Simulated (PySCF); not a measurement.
**Geometry relaxation, with input and output: TiCl₂O (charge −1)**

The run: geometry relaxation of TiCl₂O, charge −1, multiplicity 2. Method and program: BP86-D3(BJ)/ma-def2-SVP geometry optimisation, gas phase (PySCF 2.14.0).

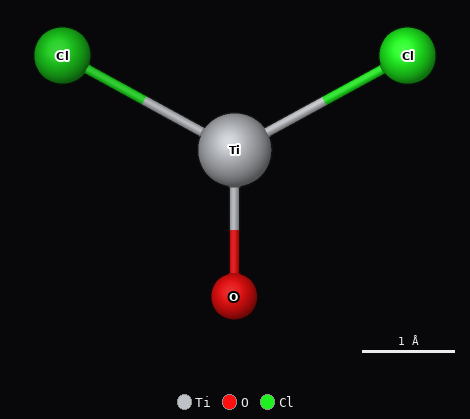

Figure 1. The structure as given in the input (ball-and-stick view, seen at a tilt). Sticks mark near contacts. Bond lengths as drawn: Cl–Ti 2.18 Å and O–Ti 1.60 Å.

**Input**
```
{"job": {"xc": "BP86", "basis": "ma-def2-SVP", "d3": "d3bj", "grid": 1, "kind": "geom"}, "charge": -1, "multiplicity": 2}
Ti     0.125325     0.000374    -0.022962
O      1.727999    -0.072693    -0.035970
Cl    -0.823117     1.958229    -0.088944
Cl    -0.989495    -1.867013     0.055630
```

The first line tells a small driver script what to run in PySCF; the rest is the geometry in Å.

Run on 1 CPU thread, shared host.

Launch command:
```bash
OMP_NUM_THREADS=1 python <driver script> task.json out
```

**Output**
```
step   0  E = -1845.13765577  max force = 0.046000
step   1  E = -1845.15184899  max force = 0.015484
step   2  E = -1845.15257738  max force = 0.001900
step   3  E = -1845.15266389  max force = 0.001223
step   4  E = -1845.15271855  max force = 0.004266
step   5  E = -1845.15281688  max force = 0.003594
step   6  E = -1845.15260314  max force = 0.003232
step   7  E = -1845.15288715  max force = 0.000727
step   8  E = -1845.15289642  max force = 0.000323
optimisation converged
```

**Trajectory as extended XYZ (Å, eV, eV/Å), 9 frames, from step=0 to step=8**
```
4
Properties=species:S:1:pos:R:3:forces:R:3 step=0 energy=-50208.75301
Ti    0.1253    0.0004   -0.0230   -0.3256   0.0127  -0.0041
O     1.7280   -0.0727   -0.0360    2.3654  -0.0970  -0.0336
Cl   -0.8231    1.9582   -0.0889   -0.9056   2.1324  -0.0834
Cl   -0.9895   -1.8670    0.0556   -1.1342  -2.0481   0.1211
4
Properties=species:S:1:pos:R:3:forces:R:3 step=1 energy=-50209.13923
Ti    0.1258   -0.0034   -0.0243    0.7962  -0.0054  -0.0222
O     1.7831   -0.0712   -0.0391   -0.4588   0.0108  -0.0113
Cl   -0.8368    2.0932   -0.0979   -0.1335   0.3742  -0.0151
Cl   -1.0316   -1.9996    0.0690   -0.2039  -0.3796   0.0485
4
Properties=species:S:1:pos:R:3:forces:R:3 step=2 energy=-50209.15905
Ti    0.1315   -0.0040   -0.0295   -0.0038   0.0014  -0.0139
O     1.7731   -0.0775   -0.0556    0.0608  -0.0161  -0.0230
Cl   -0.8236    2.1306   -0.1063   -0.0132   0.0977  -0.0049
Cl   -1.0423   -2.0300    0.0982   -0.0438  -0.0830   0.0418
4
Properties=species:S:1:pos:R:3:forces:R:3 step=3 energy=-50209.16140
Ti    0.1278   -0.0052   -0.0365   -0.0629   0.0000  -0.0085
O     1.7679   -0.0912   -0.0837    0.0382  -0.0236  -0.0314
Cl   -0.8032    2.1526   -0.1171    0.0195  -0.0192   0.0015
Cl   -1.0535   -2.0372    0.1439    0.0053   0.0428   0.0385
4
Properties=species:S:1:pos:R:3:forces:R:3 step=4 energy=-50209.16289
Ti    0.1221   -0.0094   -0.0553   -0.1190   0.0035   0.0326
O     1.7557   -0.1379   -0.1701   -0.0166  -0.0447  -0.0373
Cl   -0.7511    2.1890   -0.1466    0.0489  -0.1781   0.0316
Cl   -1.0872   -2.0231    0.2781    0.0867   0.2193  -0.0269
4
Properties=species:S:1:pos:R:3:forces:R:3 step=5 energy=-50209.16557
Ti    0.1231   -0.0099   -0.0586   -0.0840   0.0050   0.0381
O     1.7518   -0.1662   -0.2099   -0.0471  -0.0283  -0.0312
Cl   -0.7325    2.1937   -0.1361    0.0497  -0.1615   0.0337
Cl   -1.1026   -2.0005    0.3100    0.0814   0.1848  -0.0406
4
Properties=species:S:1:pos:R:3:forces:R:3 step=6 energy=-50209.15975
Ti    0.1285   -0.0085   -0.0563    0.1106  -0.0030  -0.0168
O     1.7263   -0.2615   -0.3543    0.0173   0.0737   0.0212
Cl   -0.6649    2.1888   -0.0224   -0.0302   0.0955  -0.0236
Cl   -1.1492   -1.9071    0.3360   -0.0977  -0.1662   0.0191
4
Properties=species:S:1:pos:R:3:forces:R:3 step=7 energy=-50209.16748
Ti    0.1284   -0.0092   -0.0517    0.0230  -0.0008   0.0007
O     1.7472   -0.1993   -0.2691   -0.0374   0.0029  -0.0062
Cl   -0.7111    2.1807   -0.0707    0.0103   0.0022  -0.0010
Cl   -1.1248   -1.9565    0.2965    0.0042  -0.0043   0.0065
4
Properties=species:S:1:pos:R:3:forces:R:3 step=8 energy=-50209.16773
Ti    0.1259   -0.0096   -0.0533   -0.0149   0.0027   0.0087
O     1.7401   -0.2076   -0.2890   -0.0006   0.0031   0.0005
Cl   -0.6984    2.1877   -0.0715    0.0054  -0.0166   0.0015
Cl   -1.1277   -1.9547    0.3187    0.0101   0.0108  -0.0107
```

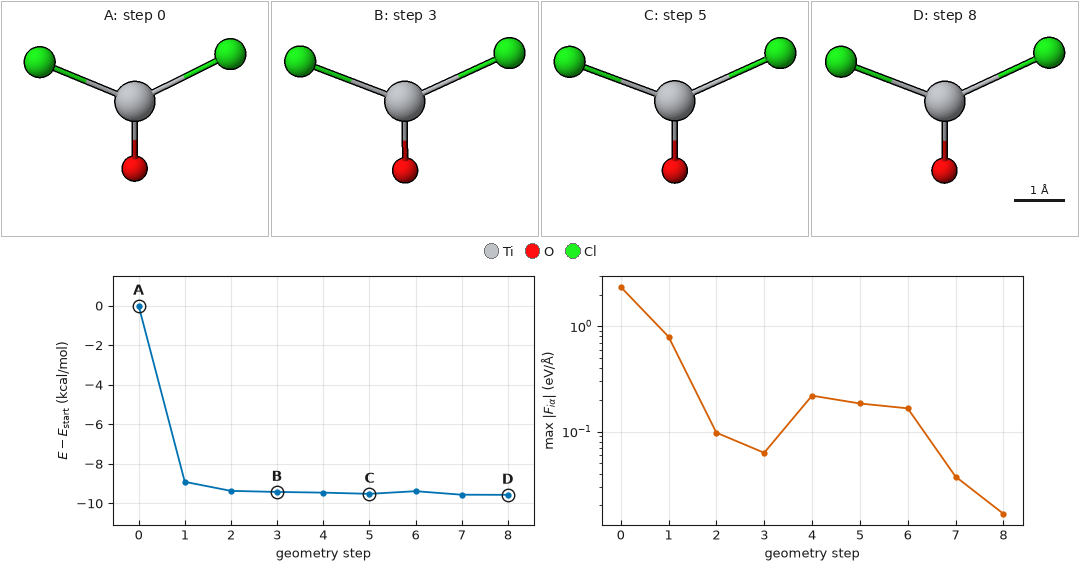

Figure 2. Frames of the relaxation (ball-and-stick view, seen at a tilt) above the curves, on which the letters mark them (steps are counted from 0).

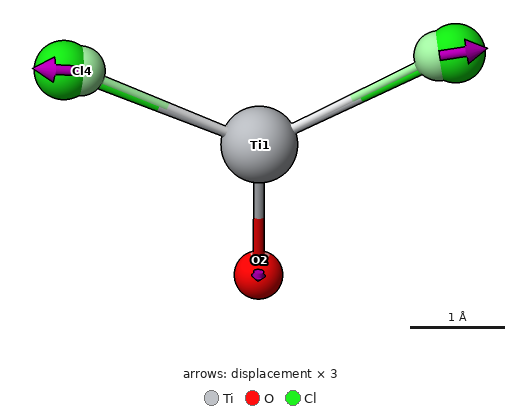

Figure 3. Start (faint) and end (solid) with the displacements as pink arrows, magnified 3 times (ball-and-stick view, seen at a tilt). The two geometries are laid on each other by the best rigid fit. The largest moves after the best rigid fit, 0.18 Å, are those of Cl3 and Cl4. Largest moves by element: Cl 0.18 Å, O 0.04 Å, Ti 0.01 Å. Among the contacts that change: Ti1–Cl3 2.176 → 2.347 Å, Ti1–Cl4 2.176 → 2.344 Å, Ti1–O2 1.604 → 1.643 Å. Among the angles that change: Cl3–Ti1–Cl4 123.3° → 126.2°. The energy falls by 9.56 kcal/mol in 8 geometry steps. The largest force component goes from 2.4 to 0.017 eV/Å. (Atoms are counted from 1 in the order of the input.)

**Summary**

```json
{"quantity": "outcome", "value": "converged"}
{"quantity": "total energy", "value": "−1845.152896 hartree"}
{"quantity": "⟨S²⟩", "value": "0.755"}
{"quantity": "point group", "value": "C2v"}
{"quantity": "wall time", "value": "65 s"}
{"quantity": "peak memory", "value": "0.43 GiB"}
```

Hardware: one thread of Arm Neoverse V2. The machine was shared with other jobs.
